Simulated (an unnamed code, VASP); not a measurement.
# Y2InPb2N (Y/InN/Pb): VASP beside the unnamed code

One calculation is typed for both programs; each brings its own data sets and cutoff. How far apart do they land? The structure shown is the end of the VASP relaxation below.

Main program and level: unnamed code; plane waves, with VASP 6.6.1 beside it; single point at PBE.

**1. Starting point**

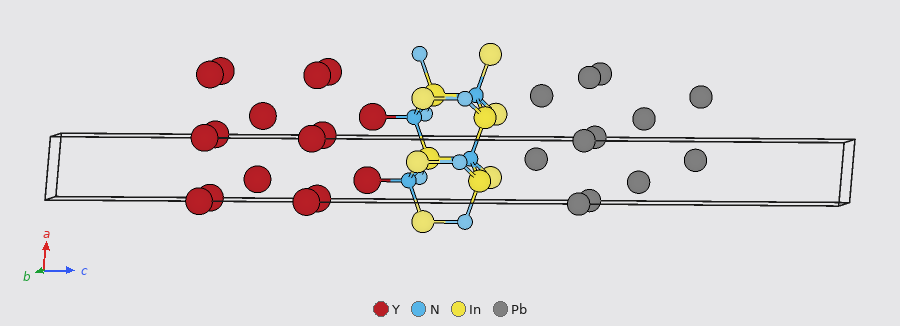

Start, viewed from the side, with the c axis across the page; yttrium red, nitrogen blue, indium yellow, lead grey. 2×1×1 cells are drawn. Some periodic images of atoms are drawn too.

The cell holds 12 atoms: 4 Y, 2 N, 2 In and 4 Pb. Cell: a = 3.660 Å, b = 3.660 Å, c = 41.281 Å, α = 90.0°, β = 90.0°, γ = 120.0°. It derives from  (Y/InN/Pb). Vacuum lies along c.

As a file:

```xyz
12
Lattice="3.6600 0.0000 0.0000 -1.8300 3.1697 0.0000 0.0000 0.0000 41.2806" Properties=species:S:1:pos:R:3
Y     0.0000    0.0000    8.1378
Y     0.0000    2.1131   10.8925
Y     0.0000    0.0000   13.7172
Y     0.0000    2.1131   16.6016
N     0.0000    2.1131   18.7593
N     1.8300    1.0566   21.6851
In    1.8300    1.0566   19.4943
In    0.0000    2.1131   22.4459
Pb    1.8300    1.0566   25.1063
Pb    0.0000    0.0000   27.8786
Pb    0.0000    2.1131   30.7145
Pb    1.8300    1.0566   33.3905
```

**2. VASP: relaxation, PBE**

This run makes the geometry at which the two programs are then compared.

Lines of VASP's logs that name or quote its potential files are left out.

INCAR

```
SYSTEM = Y2InPb2N
PREC = Normal
ENCUT = 400
EDIFF = 1E-05
NELM = 120
ISMEAR = -1
SIGMA = 0.1
LREAL = .FALSE.
ALGO = Fast
GGA = PE
LORBIT = 11
LWAVE = .FALSE.
LCHARG = .FALSE.
KPAR = 4
IBRION = 2
NSW = 60
ISIF = 2
EDIFFG = -0.03
POTIM = 0.4
IDIPOL = 3
LDIPOL = .TRUE.
DIPOL = 0.5 0.5 0.502
```

POSCAR

```
Y2InPb2N
1.0
    3.6600000000      0.0000000000      0.0000000000
   -1.8300000000      3.1696529779      0.0000000000
    0.0000000000      0.0000000000     41.2806231409
Y N In Pb
4 2 2 4
Direct
    0.0000000000      0.0000000000      0.1937955242
    0.3333333300      0.6666666700      0.2624718131
    0.0000000000      0.0000000000      0.3311481019
    0.3333333300      0.6666666700      0.3998243908
    0.3333333300      0.6666666700      0.4642614026
    0.6666666700      0.3333333300      0.5332941562
    0.6666666700      0.3333333300      0.4812434600
    0.3333333300      0.6666666700      0.5502762135
    0.6666666700      0.3333333300      0.5994446673
    0.0000000000      0.0000000000      0.6683646035
    0.3333333300      0.6666666700      0.7372845397
    0.6666666700      0.3333333300      0.8062044758
```

KPOINTS

```
Automatic mesh
0
Gamma
8 8 1
0 0 0
```

Potentials, in the order of the species: Y_sv, N, In and Pb (PBE family, release 64).

On the command line:

```bash
> mpirun -np 4 vasp_std
```

Numbers of over 12 decimals in the logs are rounded to 6 here.

What it wrote:

```text
[banner, memory and clock lines left out]
running    4 mpi-ranks, on    1 nodes
 distrk:  each k-point on    1 cores,    4 groups
 distr:  one band on    1 cores,    1 groups

 POSCAR found type information on POSCAR Y N InPb
 POSCAR found :  4 types and      12 ions
 LDA part: xc-table for (Slater+PW92), standard interpolation
 POSCAR, INCAR and KPOINTS ok, starting setup
 FFT: planning ... GRIDC
 FFT: planning ... GRID_SOFT
 FFT: planning ... GRID
 WAVECAR not read
 entering main loop
       N       E                     dE             d eps       ncg     rms          rms(c)
DAV:   1     0.428477431527E+03    0.42848E+03   -0.29066E+04  1108   0.116E+03
DAV:   2     0.628117385330E+01   -0.42220E+03   -0.41207E+03  1075   0.286E+02
DAV:   3    -0.607207499162E+02   -0.67002E+02   -0.65816E+02  1416   0.775E+01
DAV:   4    -0.674456367520E+02   -0.67249E+01   -0.66518E+01  1512   0.241E+01
DAV:   5    -0.678321771219E+02   -0.38654E+00   -0.38478E+00  1400   0.513E+00    0.552E+01
RMM:   6    -0.107763405842E+03   -0.39931E+02   -0.10592E+02  1259   0.273E+01    0.270E+01
RMM:   7    -0.361442218249E+03   -0.25368E+03   -0.10672E+02  1397   0.374E+01    0.696E+01
RMM:   8    -0.183333133428E+03    0.17811E+03   -0.46705E+01  1323   0.163E+01    0.650E+01
RMM:   9    -0.189360634241E+03   -0.60275E+01   -0.25316E+01  1402   0.118E+01    0.618E+01
RMM:  10    -0.362940575512E+03   -0.17358E+03   -0.24622E+02  1520   0.478E+01    0.410E+01
[... 100 further cycles ...]
RMM: 111    -0.673268134411E+02   -0.51127E+01   -0.39282E-01  1675   0.962E-01    0.285E+01
RMM: 112    -0.602001092911E+02    0.71267E+01   -0.85528E-01  1706   0.118E+00    0.107E+01
RMM: 113    -0.603844869316E+02   -0.18438E+00   -0.37035E-01  1668   0.758E-01    0.949E+00
RMM: 114    -0.604123771004E+02   -0.27890E-01   -0.15869E-01  1650   0.543E-01    0.987E+00
RMM: 115    -0.604597308629E+02   -0.47354E-01   -0.70712E-02  1509   0.297E-01    0.947E+00
RMM: 116    -0.606633407264E+02   -0.20361E+00   -0.20697E-01  1675   0.762E-01    0.137E+01
RMM: 117    -0.611741729277E+02   -0.51083E+00   -0.42152E-01  1582   0.586E-01    0.110E+01
RMM: 118    -0.611981869866E+02   -0.24014E-01   -0.89582E-02  1425   0.285E-01    0.111E+01
RMM: 119    -0.608210742793E+02    0.37711E+00   -0.49912E-02  1646   0.426E-01    0.925E+00
RMM: 120    -0.608855792957E+02   -0.64505E-01   -0.18300E-01  1693   0.635E-01
|                                                                             |
|           W    W    AA    RRRRR   N    N  II  N    N   GGGG   !!!           |
|           W    W   A  A   R    R  NN   N  II  NN   N  G    G  !!!           |
|           W    W  A    A  R    R  N N  N  II  N N  N  G       !!!           |
|           W WW W  AAAAAA  RRRRR   N  N N  II  N  N N  G  GGG   !            |
|           WW  WW  A    A  R   R   N   NN  II  N   NN  G    G                |
|           W    W  A    A  R    R  N    N  II  N    N   GGGG   !!!           |
|                                                                             |
|     The electronic self-consistency was not achieved in the given           |
|     number of steps (NELM). The forces and other quantities evaluated       |
|     might not be reliable so examine the results carefully. If you find     |
|     spurious results, we suggest increasing NELM, if you were close to      |
|     convergence or switching to a different ALGO or adjusting the           |
|     density mixing parameters otherwise.                                    |
|                                                                             |

   1 F= -.60885579E+02 E0= -.60710837E+02  d E =-.608856E+02
[...]
2 F= -.59902663E+02 E0= -.59723416E+02  d E =0.982916E+00
[...]
3 F= -.60081957E+02 E0= -.59900317E+02  d E =0.803623E+00
 curvature:  -0.89 expect dE=-0.260E+00 dE for cont linesearch -0.233E-01
 ZBRENT: increasing intervall
 opt :   3.3246  next Energy=   -60.008424 (dE= 0.877E+00)
 bond charge predicted
       N       E                     dE             d eps       ncg     rms          rms(c)
DAV:   1    -0.596600472256E+02    0.42190E+00   -0.10378E+02   900   0.449E+01    0.748E+00
RMM:   2    -0.628670692257E+02   -0.32070E+01   -0.47647E+00  1091   0.768E+00    0.183E+01
RMM:   3    -0.744994950061E+02   -0.11632E+02   -0.31587E+00  1244   0.392E+00    0.361E+01
RMM:   4    -0.606758793983E+02    0.13824E+02   -0.14161E+00  1178   0.227E+00    0.944E+00
RMM:   5    -0.620707802466E+02   -0.13949E+01   -0.10224E+00  1191   0.190E+00    0.165E+01
RMM:   6    -0.640527251398E+02   -0.19819E+01   -0.47740E-01  1256   0.158E+00    0.205E+01
RMM:   7    -0.624902791047E+02    0.15624E+01   -0.29962E-01  1273   0.936E-01    0.162E+01
RMM:   8    -0.691885521269E+02   -0.66983E+01   -0.31048E-01  1281   0.794E-01    0.281E+01
RMM:   9    -0.617957584801E+02    0.73928E+01   -0.29802E-01  1326   0.845E-01    0.145E+01
RMM:  10    -0.616040234248E+02    0.19174E+00   -0.48901E-02  1364   0.375E-01    0.132E+01
RMM:  11    -0.601417423595E+02    0.14623E+01   -0.21702E-01  1283   0.621E-01    0.454E+00
RMM:  12    -0.601347800289E+02    0.69623E-02   -0.45276E-02  1333   0.334E-01    0.410E+00
RMM:  13    -0.600773292517E+02    0.57451E-01   -0.41627E-02  1331   0.225E-01    0.303E+00
RMM:  14    -0.600687855496E+02    0.85437E-02   -0.31788E-02  1382   0.194E-01    0.270E+00
[...]
RMM:  25    -0.600428875286E+02    0.87147E-03   -0.88353E-04  1202   0.520E-02    0.297E-01
RMM:  26    -0.600428672777E+02    0.20251E-04   -0.55198E-04   975   0.320E-02    0.256E-01
RMM:  27    -0.600428708156E+02   -0.35379E-05   -0.30094E-04   794   0.201E-02    0.231E-01
RMM:  28    -0.600428776274E+02   -0.68118E-05   -0.18362E-04   694   0.135E-02    0.220E-01
RMM:  29    -0.600428145514E+02    0.63076E-04   -0.22105E-04   857   0.212E-02    0.133E-01
RMM:  30    -0.600427736642E+02    0.40887E-04   -0.20821E-04   885   0.207E-02    0.142E-01
RMM:  31    -0.600427092131E+02    0.64451E-04   -0.21268E-04   823   0.194E-02    0.100E-01
RMM:  32    -0.600426907531E+02    0.18460E-04   -0.10926E-04   721   0.122E-02    0.852E-02
WARNING in EDDRMM: call to ZHEGV failed, returncode =   6  3     38
RMM:  33    -0.600426630333E+02    0.27720E-04   -0.95964E-05   768   0.144E-02    0.341E-02
RMM:  34    -0.600426632729E+02   -0.23961E-06   -0.60889E-05   668   0.109E-02
   4 F= -.60042663E+02 E0= -.59854306E+02  d E =0.842916E+00
 curvature:   2.80 expect dE= 0.726E+00 dE for cont linesearch  0.138E+00
 ZBRENT: bracketing found
 ZBRENT: interpolating
 opt :   2.4290  next Energy=   -60.127947 (dE= 0.758E+00)
 bond charge predicted
       N       E                     dE             d eps       ncg     rms          rms(c)
DAV:   1    -0.600131019676E+02    0.29561E-01   -0.35205E+01   900   0.260E+01    0.465E+00
RMM:   2    -0.605682074994E+02   -0.55511E+00   -0.12257E+00  1103   0.439E+00    0.824E+00
RMM:   3    -0.657523220645E+02   -0.51841E+01   -0.22809E+00  1205   0.227E+00    0.190E+01
[... the rest is left out ...]
```

Parts of OUTCAR (step 2):

```text
ion  position               nearest neighbor table
   1  0.000  0.000  0.194-   2 3.54   2 3.54   2 3.54
   2  0.333  0.667  0.262-   3 3.54   1 3.54   3 3.54   3 3.54   1 3.54   1 3.54
   3  0.000  0.000  0.331-   2 3.54   4 3.54   2 3.54   2 3.54   4 3.54   4 3.54
   4  0.333  0.667  0.400-   5 2.66   3 3.54   3 3.54   3 3.54   7 3.97   7 3.97   7 3.97
   5  0.333  0.667  0.464-   7 2.23   7 2.23   7 2.23   4 2.66
   6  0.667  0.333  0.533-   7 2.15   8 2.23   8 2.23   8 2.23   9 2.73
   7  0.667  0.333  0.481-   6 2.15   5 2.23   5 2.23   5 2.23   8 3.55   8 3.55   8 3.55   4 3.97
                             4 3.97   4 3.97
   8  0.333  0.667  0.550-   6 2.23   6 2.23   6 2.23   9 2.93   9 2.93   9 2.93   7 3.55   7 3.55
                             7 3.55
   9  0.667  0.333  0.599-   6 2.73   8 2.93   8 2.93   8 2.93  10 3.54  10 3.54  10 3.54
  10  0.000  0.000  0.668-  11 3.54   9 3.54  11 3.54   9 3.54  11 3.54   9 3.54
  11  0.333  0.667  0.737-  12 3.54  12 3.54  10 3.54  10 3.54  10 3.54  12 3.54
  12  0.667  0.333  0.806-  11 3.54  11 3.54  11 3.54

  LATTYP: Found a hexagonal cell.
 ALAT       =     3.6600000000
 C/A-ratio  =    11.2788587817

 Subroutine GETGRP returns: Found  6 space group operations
 (whereof  6 operations were pure point group operations)

The static configuration has the point symmetry C_3v.

 Found     10 irreducible k-points:

   k-points           NKPTS =     10   k-points in BZ     NKDIM =     10   number of bands    NBANDS=     45

   dimension x,y,z NGX =    18 NGY =   18 NGZ =  210
   dimension x,y,z NGXF=    36 NGYF=   36 NGZF=  420

   ENCUT  =  400.0 eV  29.40 Ry    5.42 a.u.   5.97  5.97 67.32*2*pi/ulx,y,z

   NELECT =      76.0000    total number of electrons

 k-points in reciprocal lattice and weights: Automatic mesh
   0.00000000  0.00000000  0.00000000       0.016
   0.12500000  0.00000000  0.00000000       0.094
   0.25000000  0.00000000  0.00000000       0.094
   0.37500000  0.00000000  0.00000000       0.094
   0.50000000  0.00000000  0.00000000       0.047
   0.12500000  0.12500000  0.00000000       0.094
   0.25000000  0.12500000  0.00000000       0.188
   0.37500000  0.12500000  0.00000000       0.188
   0.25000000  0.25000000  0.00000000       0.094
   0.37500000  0.25000000  0.00000000       0.094

 dipolmoment           0.000000      0.000000      0.020284 electrons x Angstroem

 average (electrostatic) potential at core
       1 -39.5219       2 -38.9186       3 -39.1369       4 -38.8871       5 -67.0256
       6 -67.0450       7 -40.9942       8 -40.9514       9 -46.1042      10 -46.1199
      11 -46.0294      12 -46.0938

 E-fermi :   1.6934

 k-point     1 :       0.0000    0.0000    0.0000
  band No.  band energies     occupation
    ...
     31      -0.4112      2.00000
     32       0.0530      2.00000
     33       0.0536      2.00000
     34       0.4218      1.99999
     35       1.4100      1.88896
     36       1.8457      0.35817
     37       1.9743      0.11369
     38       2.6858      0.00010
     39       3.1866      0.00000
     40       3.2139      0.00000
    ...

 k-point     2 :       0.1250    0.0000    0.0000
  band No.  band energies     occupation
    ...
     30      -0.6598      2.00000
     31      -0.3175      2.00000
     32      -0.0847      2.00000
     33      -0.0310      2.00000
     34       0.5791      1.99997
     35       1.8704      0.29102
     36       1.8911      0.24332
     37       2.1921      0.01356
     38       2.4322      0.00124
     39       2.8229      0.00002
    ...

 k-point     3 :       0.2500    0.0000    0.0000
  band No.  band energies     occupation
    ...
     33       0.5560      1.99998
     34       0.6877      1.99991
     35       1.0714      1.99603
     36       1.6550      1.18993
     37       1.7646      0.65836
     38       1.8335      0.39522
     39       2.1033      0.03264
     40       2.2066      0.01174
     41       2.3956      0.00178
     42       2.5746      0.00030
    ...

  Total       -2.8982198     -2.8982198     -0.0180580      0.0000000      0.0000000      0.0000000
  in kB       -9.6962288     -9.6962288     -0.0604146      0.0000000      0.0000000      0.0000000
  external PRESSURE =      -6.4842907 kB  Pullay stress =       0.0000000 kB

  energy-cutoff  :      400.00
  volume of cell :      478.89
      direct lattice vectors                 reciprocal lattice vectors
     3.660000000  0.000000000  0.000000000     0.273224044  0.157745975  0.000000000
    -1.830000000  3.169652978  0.000000000     0.000000000  0.315491950  0.000000000
     0.000000000  0.000000000 41.280623141     0.000000000  0.000000000  0.024224441

 POSITION                                       TOTAL-FORCE (eV/Angst)
 -----------------------------------------------------------------------------------
      0.00000      0.00000      8.13781         0.000000     -0.000000     -0.025401
     -0.00000      2.11310     10.89247         0.000000     -0.000000     -0.012044
      0.00000      0.00000     13.71723         0.000000     -0.000000     -0.008396
     -0.00000      2.11310     16.60164        -0.000000     -0.000000      0.012318
     -0.00000      2.11310     18.75925        -0.000000      0.000000      0.012483
      1.83000      1.05655     21.68508         0.000000     -0.000000     -0.014198
      1.83000      1.05655     19.49433        -0.000000     -0.000000     -0.028791
     -0.00000      2.11310     22.44586         0.000000     -0.000000      0.011453
      1.83000      1.05655     25.10635        -0.000000      0.000000      0.014033
      0.00000      0.00000     27.87862         0.000000     -0.000000      0.020615
     -0.00000      2.11310     30.71451         0.000000     -0.000000     -0.003917
      1.83000      1.05655     33.39050         0.000000     -0.000000      0.021845
 -----------------------------------------------------------------------------------
    total drift:                                0.000045      0.000026      0.007675

  FREE ENERGIE OF THE ION-ELECTRON SYSTEM (eV)
  ---------------------------------------------------
  free  energy   TOTEN  =       -60.7932927296 eV

  energy  without entropy=      -60.4383564969  energy(sigma->0) =      -60.61582461

 reached required accuracy - stopping structural energy minimisation

 vacuum level on the upper side and lower side of the slab         5.150         4.828

 total charge
# of ion       s       p       d       f       tot
--------------------------------------------------
    1        2.293   6.139   0.903   0.005   9.340
    2        2.277   6.242   0.925   0.007   9.452
    3        2.283   6.217   0.912   0.006   9.418
    4        2.272   6.296   1.048   0.044   9.661
    5        1.282   2.320   0.000   0.000   3.602
    6        1.285   2.268   0.000   0.000   3.553
    7        1.103   1.410   0.375   0.000   2.888
    8        1.145   1.244   0.280   0.000   2.670
    9        1.736   1.286   0.066   0.000   3.087
   10        1.740   1.264   0.060   0.000   3.064
   11        1.736   1.300   0.063   0.000   3.098
   12        1.729   1.233   0.047   0.000   3.009
--------------------------------------------------
tot         20.881  37.218   4.679   0.063  62.841

[... 3 further parts left out ...]
```

CONTCAR:

```
Y2InPb2N
   1.00000000000000
     3.6600000000000001    0.0000000000000000    0.0000000000000000
    -1.8300000000000001    3.1696529778999998    0.0000000000000000
     0.0000000000000000    0.0000000000000000   41.2806231408999977
  Y               N               In              Pb
     4     2     2     4
Direct
     0.0000000000000000    0.0000000000000000    0.1971339695157845
     0.3333333300000021    0.6666666699999979    0.2638640129967394
     0.0000000000000000    0.0000000000000000    0.3322921842199073
     0.3333333300000021    0.6666666699999979    0.4021653644238979
     0.3333333300000021    0.6666666699999979    0.4544323730643804
     0.6666666699999979    0.3333333300000021    0.5253088112471890
     0.6666666699999979    0.3333333300000021    0.4722391881698723
     0.3333333300000021    0.6666666699999979    0.5437383588851641
     0.6666666699999979    0.3333333300000021    0.6081872402329064
     0.0000000000000000    0.0000000000000000    0.6753439417328000
     0.3333333300000021    0.6666666699999979    0.7440417544664684
     0.6666666699999979    0.3333333300000021    0.8088661496448895
```

(Continued in part 2 of 2.)

[Lines on the potential files, build, host, timing and source positions are cut from VASP's logs without a mark.]

[Logs are printed without paths, hosts, clocks, repeated set-up lines and the standing remarks that a program may print on its own settings, such as how far it seeks lower states.]

[Hosts, paths, dates, database ids (printed as entryN), source tags and the programs' standing remarks are cut or masked in the printed files.]
